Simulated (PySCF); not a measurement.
**Atomic calculation, with input and output: Rh²⁺**

Rh²⁺, configuration 1s2 2s2 2p6 3s2 3p6 3d10 4s2 4p6 4d7, multiplicity 4. Computed at this level: unrestricted PBEsol, aug-cc-pV5Z-PP with ECP28, scalar-relativistic core potential (PySCF).

Log (extracts):
```
damping factor = 0
level_shift factor = 0
DIIS = <class 'pyscf.scf.diis.CDIIS'>
diis_start_cycle = 1
diis_space = 10
diis_damp = 0
SCF conv_tol = 1e-09
SCF conv_tol_grad = None
number electrons alpha = 9  beta = 6
XC functionals = PBEsol
    J. P. Perdew, A. Ruzsinszky, G. I. Csonka, O. A. Vydrov, G. E. Scuseria, L. A. Constantin, X. Zhou, and K. Burke.,  Phys. Rev. Lett. 100, 136406 (2008)
    J. P. Perdew, A. Ruzsinszky, G. I. Csonka, O. A. Vydrov, G. E. Scuseria, L. A. Constantin, X. Zhou, and K. Burke.,  Phys. Rev. Lett. 100, 136406 (2008)
cycle= 1 E= -109.014306098153  delta_E= -0.00551  |g|= 0.0621  |ddm|= 0.143
cycle= 2 E= -109.014358773963  delta_E= -5.27e-05  |g|= 0.0653  |ddm|= 0.0584
cycle= 3 E= -109.015394577981  delta_E= -0.00104  |g|= 0.00186  |ddm|= 0.0258
cycle= 4 E= -109.015395642274  delta_E= -1.06e-06  |g|= 0.000227  |ddm|= 0.00115
cycle= 5 E= -109.015395657873  delta_E= -1.56e-08  |g|= 3.76e-06  |ddm|= 0.000128
cycle= 6 E= -109.015395657879  delta_E= -5.3e-12  |g|= 8.82e-08  |ddm|= 2.4e-06
converged SCF energy = -109.015395657879  <S^2> = 3.7511559  2S+1 = 4.0005779
```

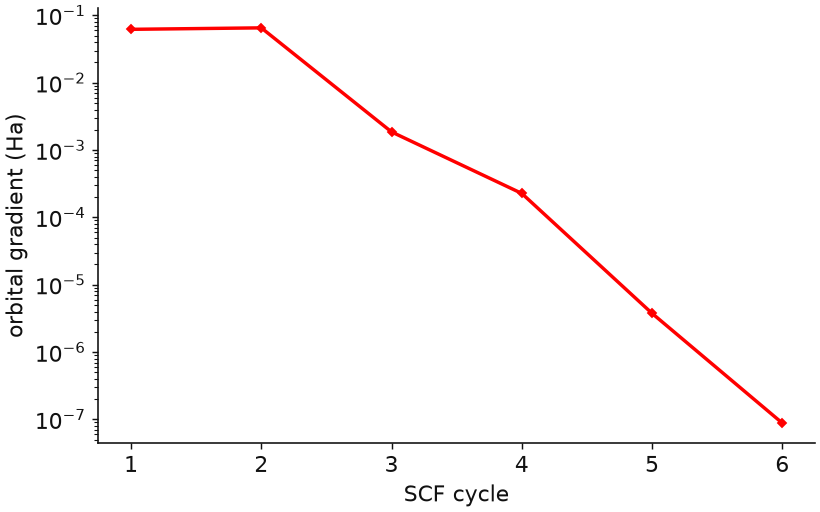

Convergence: orbital gradient against the SCF cycle. The residual falls almost steadily, with no more than small rises or pauses. It goes from 0.062 to 8.8×10⁻⁸ in 6 steps.

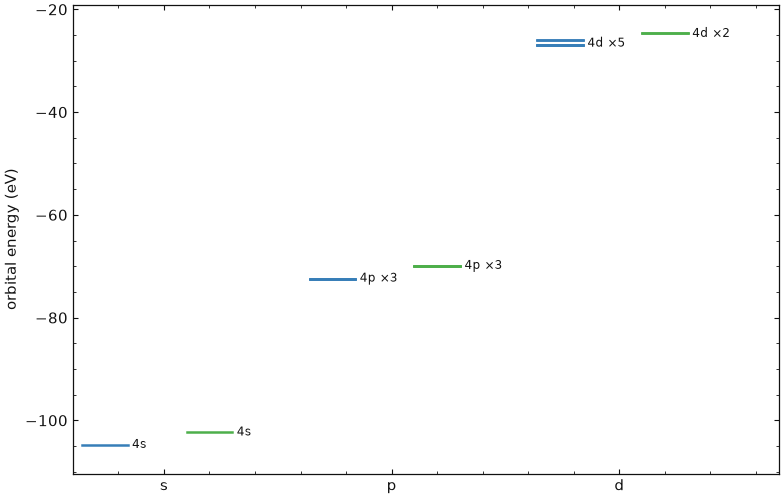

Orbital energies of the mean field, from the top down to −104.8 eV, by angular momentum, α spin at the left of each column and β at the right; ×n counts the orbitals under one label. The highest filled orbital is 4d β at −24.7 eV, the lowest empty one d β at −23.9 eV.

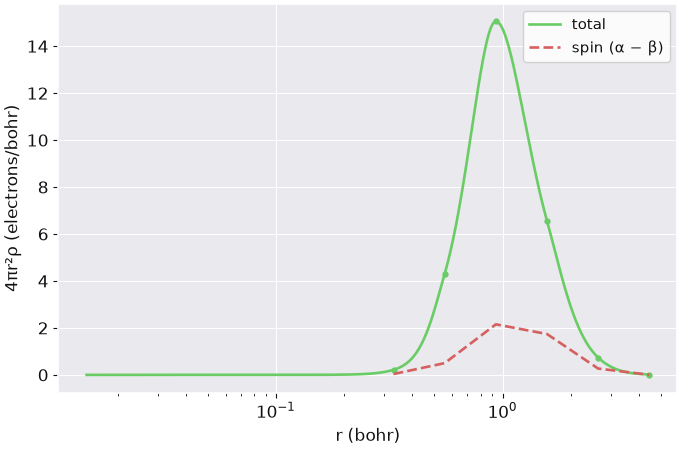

Spherically averaged radial density 4πr²ρ of the mean field (valence electrons alone, under a core potential) and its spin part; markers are the stored points, which are sparse, and the line is a monotone interpolation between them. The largest stored value is 15.1 electrons/bohr at r = 0.93 bohr. Root-mean-square radii of the shells: 4s 1.05, 4p 1.16, 4d 1.59 bohr.

Input:
```python
from pyscf import gto, scf, dft, mp, cc
import basis_set_exchange as bse
txt = bse.get_basis("aug-cc-pV5Z-PP", elements=["Rh"], fmt="nwchem", header=False)
cut = txt.index("\nECP")
mol = gto.M(atom="Rh 0 0 0", charge=2, spin=3, symmetry="D2h",
            basis=gto.basis.parse(txt[:cut]),
            ecp={"Rh": gto.basis.parse_ecp(txt[cut:])})
mf = dft.UKS(mol, xc="PBEsol")
mf.irrep_nelec = {'Ag': (3, 2), 'B1g': (1, 1), 'B2g': (1, 0), 'B3g': (1, 0), 'B1u': (1, 1), 'B2u': (1, 1), 'B3u': (1, 1)}
mf.kernel()
```

The script is an equivalent of what the driver set up; the driver started from orbitals of its own, so the log can be shorter than this script's would be, and it computed the properties (radii, ⟨L²⟩, response) afterwards. It held the occupations shell by shell, which the script's counts by irreducible representation don't always enforce.

The run was one of a batch that the task file lists, launched with:
```bash
OMP_NUM_THREADS=2 python <driver script> TASK.json OUT
```

Results in brief:

- outcome: converged
- total energy (valence electrons, under a core potential): −109.015396 hartree
- ⟨S²⟩: 3.751
- ⟨L²⟩: 12.01
- SCF iterations: 6
- hardware: 2 threads of Arm Neoverse V1, 23 GiB of memory available, shared host
- wall time: 3.1 s (CPU time 5.8 s)
